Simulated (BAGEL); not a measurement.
# UHF/6-31G(d) (density fitting with qzvpp-jkfit, spherical functions) run of CH6FSi2 (SMILES FC([SiH2])[SiH3])

Aim: the vertical ionisation energy of CH6FSi2 at UHF/6-31G* (density fitting with qzvpp-jkfit, spherical functions), from 2 runs. 

The calculation is run with BAGEL 1.2.2.

4 further runs of the same task are left out: 2 that didn't finish, 2 set aside as unsound or not needed. Runs told in other sessions of the task aren't counted.

### 1 The molecule

CH6FSi2: 10 atoms, total charge 0, spin state doublet. As SMILES, `FC([SiH2])[SiH3]`. The shape is that of a GFN2-xTB optimisation. This is one conformer, not always the lowest.

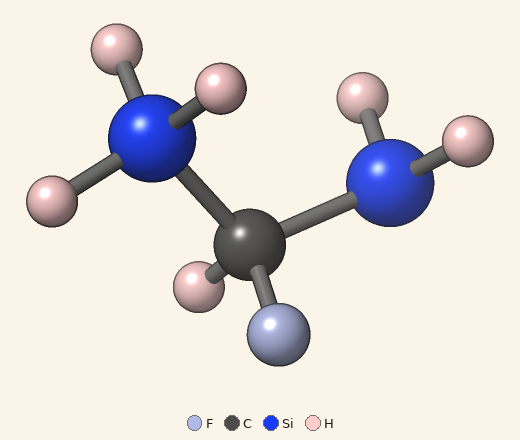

The structure, seen from a chosen angle (fluorine light blue, carbon dark grey, silicon blue, hydrogen pink).

### 2 The energy at UHF/6-31G(d) (density fitting with qzvpp-jkfit, spherical functions)

calc.json reads:

```json
{ "bagel" : [

{
  "title" : "molecule",
  "basis" : "6-31gs.json",
  "df_basis" : "qzvpp-jkfit",
  "angstrom" : true,
  "geometry" : [
    { "atom" : "F", "xyz" : [   -0.390210,   -0.620660,   -1.819520 ] },
    { "atom" : "C", "xyz" : [   -0.555140,    0.060540,   -0.602980 ] },
    { "atom" : "Si", "xyz" : [    0.395680,    1.717620,   -0.704390 ] },
    { "atom" : "Si", "xyz" : [   -0.030220,   -1.152360,    0.794500 ] },
    { "atom" : "H", "xyz" : [   -1.633240,    0.248000,   -0.533860 ] },
    { "atom" : "H", "xyz" : [    0.124820,    2.511230,    0.488710 ] },
    { "atom" : "H", "xyz" : [    1.807250,    1.511640,   -0.992910 ] },
    { "atom" : "H", "xyz" : [   -0.822820,   -2.374170,    0.685180 ] },
    { "atom" : "H", "xyz" : [   -0.288600,   -0.461450,    2.057950 ] },
    { "atom" : "H", "xyz" : [    1.392490,   -1.440380,    0.627310 ] }
  ]
},
{
  "title" : "uhf",
  "nopen" : 1
},
{
  "title" : "print",
  "file" : "orbitals.molden",
  "orbitals" : true
}

]}
```

The basis set 6-31G* is read from a file made from the Basis Set Exchange's data (not shown).

Command:

```sh
BAGEL_NUM_THREADS=1 BAGEL calc.json > calc.out
```

The program printed:

```text
* using 1 threads per process

  ===============================================================
  ===============================================================

  *** Geometry ***

  { "atom" : "F", "xyz" : [     -0.737390,     -1.172877,     -3.438394 ] },
  { "atom" : "C", "xyz" : [     -1.049063,      0.114404,     -1.139467 ] },
  { "atom" : "Si", "xyz" : [      0.747727,      3.245831,     -1.331104 ] },
  { "atom" : "Si", "xyz" : [     -0.057108,     -2.177645,      1.501387 ] },
  { "atom" : "H", "xyz" : [     -3.086376,      0.468652,     -1.008849 ] },
  { "atom" : "H", "xyz" : [      0.235876,      4.745537,      0.923528 ] },
  { "atom" : "H", "xyz" : [      3.415208,      2.856586,     -1.876328 ] },
  { "atom" : "H", "xyz" : [     -1.554904,     -4.486531,      1.294803 ] },
  { "atom" : "H", "xyz" : [     -0.545375,     -0.872014,      3.888962 ] },
  { "atom" : "H", "xyz" : [      2.631425,     -2.721924,      1.185444 ] },

  Number of auxiliary basis functions:      516

  Since a DF basis is specified, we compute 2- and 3-index integrals:
    o Being stored without compression. Storage requirement is 0.024 GB

  Number of basis functions:       76
  Number of electrons      :       49

    * METHOD: MOLECULE                             0.28

  *** Open-shell HF ***

  === Nuclear Repulsion ===
   209.4570820504

      * DIIS with orbital gradients will be used.

  === UHF iteration (6-31gs.json) ===
      0       -718.40202211          0.03099175           0.13
      1       -718.51351872          0.01797004           0.13
      2       -718.53958797          0.01099941           0.13
      3       -718.55290840          0.00123020           0.13
      4       -718.55350582          0.00041207           0.13
      5       -718.55357248          0.00014302           0.13
      6       -718.55359813          0.00003275           0.13
      7       -718.55360120          0.00001284           0.13
      8       -718.55360199          0.00000502           0.13
      9       -718.55360215          0.00000214           0.13
     10       -718.55360218          0.00000094           0.13
     11       -718.55360218          0.00000037           0.13
     12       -718.55360218          0.00000013           0.13
     13       -718.55360218          0.00000005           0.13
     14       -718.55360218          0.00000002           0.13
     15       -718.55360218          0.00000001           0.13
     16       -718.55360218          0.00000001           0.13
    * SCF iteration converged.

    * S^2 (UHF) is 0.7543

    * Permanent dipole moment:
           (    0.141274,    -0.256675,    -0.640878) a.u.

    * METHOD: UHF                                  2.41

    * METHOD: PRINT                                0.01

  ===============================================================
```

Run time: 2.8 s. Hardware: 1 thread of Arm Neoverse V1, shared host; peak memory 0.12 GiB.

### 3 The singlet cation

calc.json reads:

```json
{ "bagel": [

{
  "title": "molecule",
  "basis": "6-31gs.json",
  "df_basis": "qzvpp-jkfit",
  "angstrom": true,
  "geometry": [
    { "atom": "F", "xyz": [      -0.390210,      -0.620660,      -1.819520 ] },
    { "atom": "C", "xyz": [      -0.555140,       0.060540,      -0.602980 ] },
    { "atom": "Si", "xyz": [       0.395680,       1.717620,      -0.704390 ] },
    { "atom": "Si", "xyz": [      -0.030220,      -1.152360,       0.794500 ] },
    { "atom": "H", "xyz": [      -1.633240,       0.248000,      -0.533860 ] },
    { "atom": "H", "xyz": [       0.124820,       2.511230,       0.488710 ] },
    { "atom": "H", "xyz": [       1.807250,       1.511640,      -0.992910 ] },
    { "atom": "H", "xyz": [      -0.822820,      -2.374170,       0.685180 ] },
    { "atom": "H", "xyz": [      -0.288600,      -0.461450,       2.057950 ] },
    { "atom": "H", "xyz": [       1.392490,      -1.440380,       0.627310 ] }
  ]
},

{ "title": "hf", "charge": 1 },

{ "title": "print", "file": "orbitals.molden", "orbitals": true }

]}
```

The basis set 6-31G* is read from a file made from the Basis Set Exchange's data (not shown).

Command:

```sh
BAGEL_NUM_THREADS=1 BAGEL calc.json > calc.out
```

The program printed:

```text
* using 1 threads per process

  ===============================================================
  ===============================================================

  *** Geometry ***

  { "atom" : "F", "xyz" : [     -0.737390,     -1.172877,     -3.438394 ] },
  { "atom" : "C", "xyz" : [     -1.049063,      0.114404,     -1.139467 ] },
  { "atom" : "Si", "xyz" : [      0.747727,      3.245831,     -1.331104 ] },
  { "atom" : "Si", "xyz" : [     -0.057108,     -2.177645,      1.501387 ] },
  { "atom" : "H", "xyz" : [     -3.086376,      0.468652,     -1.008849 ] },
  { "atom" : "H", "xyz" : [      0.235876,      4.745537,      0.923528 ] },
  { "atom" : "H", "xyz" : [      3.415208,      2.856586,     -1.876328 ] },
  { "atom" : "H", "xyz" : [     -1.554904,     -4.486531,      1.294803 ] },
  { "atom" : "H", "xyz" : [     -0.545375,     -0.872014,      3.888962 ] },
  { "atom" : "H", "xyz" : [      2.631425,     -2.721924,      1.185444 ] },

  Number of auxiliary basis functions:      516

  Since a DF basis is specified, we compute 2- and 3-index integrals:
    o Being stored without compression. Storage requirement is 0.024 GB

  Number of basis functions:       76
  Number of electrons      :       49

    * METHOD: MOLECULE                             0.28

  *** RHF ***

  === Nuclear Repulsion ===
   209.4570820504

      * DIIS with orbital gradients will be used.

  === RHF iteration (6-31gs.json) ===
      0       -718.09276428          0.01677626           0.07
      1       -718.22256390          0.00977097           0.06
      2       -718.26257402          0.00189050           0.06
      3       -718.26490965          0.00041526           0.06
      4       -718.26503443          0.00015550           0.06
      5       -718.26505874          0.00005285           0.07
      6       -718.26506290          0.00001641           0.06
      7       -718.26506333          0.00000510           0.06
      8       -718.26506337          0.00000202           0.06
      9       -718.26506338          0.00000107           0.06
     10       -718.26506338          0.00000040           0.06
     11       -718.26506338          0.00000013           0.06
     12       -718.26506338          0.00000006           0.06
     13       -718.26506338          0.00000002           0.06
     14       -718.26506338          0.00000001           0.06
    * SCF iteration converged.

    * Permanent dipole moment:
           (   -0.261430,    -2.640700,     0.022090) a.u.

    * METHOD: HF                                   1.13

    * METHOD: PRINT                                0.01

  ===============================================================
```

Run time: 1.6 s. Hardware: 1 thread of Arm Neoverse V1, shared host; peak memory 0.12 GiB.

### 4 Summary of results

At UHF/6-31G* (density fitting with qzvpp-jkfit, spherical functions):

```
                                          quantity          value
                     doublet CH6FSi2: total energy  -718.55360 Eh
                    doublet CH6FSi2: dipole moment         1.79 D
                             doublet CH6FSi2: ⟨S²⟩          0.754
                      singlet cation: total energy  -718.26506 Eh
                       singlet cation: HOMO energy      -17.12 eV
                       singlet cation: LUMO energy       -6.92 eV
                     singlet cation: HOMO–LUMO gap       10.21 eV
vertical ionisation energy (to the singlet cation)       7.852 eV
```

What this shows: Removing an electron at fixed nuclei costs 7.85 eV (758 kJ/mol).
